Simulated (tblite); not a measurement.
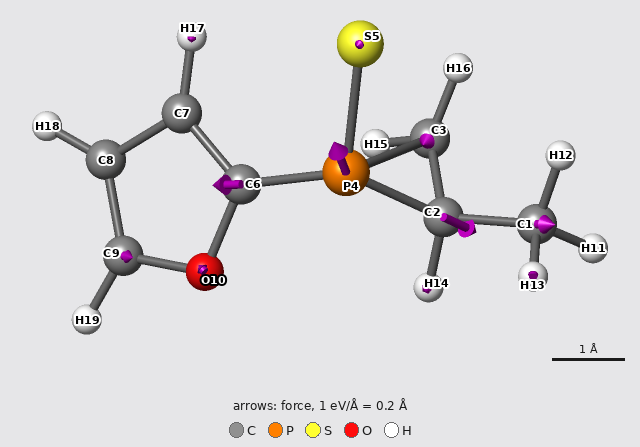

Starting geometry of C7H9OPS with the computed forces as purple arrows. A ball-and-stick model, seen at a tilt.

Level of theory: GFN2-xTB geometry optimisation, gas phase (tblite). 

What follows when this structure is relaxed?

Answer. It isn't relaxed: the largest force vector, on C2, is 3.95 eV/Å. The final displacements have little in common with the starting forces (cosine between the two patterns 0.05). H17 moves most after the best rigid fit: 1.34 Å. Largest moves by element: H 1.34 Å, O 1.13 Å, P 1.06 Å, C 0.65 Å, S 0.57 Å. Among the contacts that change: C3–P4 2.240 → 1.825 Å, C2–P4 1.740 → 1.836 Å, C2–C3 1.469 → 1.547 Å, P4–C6 1.743 → 1.793 Å. Among the angles between lasting bonds that change: C3–P4–S5 94.7° → 125.8°, C3–C2–P4 88.1° → 64.6°, P4–C3–H15 101.2° → 120.2°. After 160 geometry steps the energy has fallen by 30.5 kcal/mol.

Time and hardware: the GFN2-xTB geometry optimisation behind this (19 atoms in its input) took 1.2 s of wall time on one thread of Arm Neoverse V2, with a peak memory of 0.18 GiB. The host was shared with other jobs, which can slow a run.
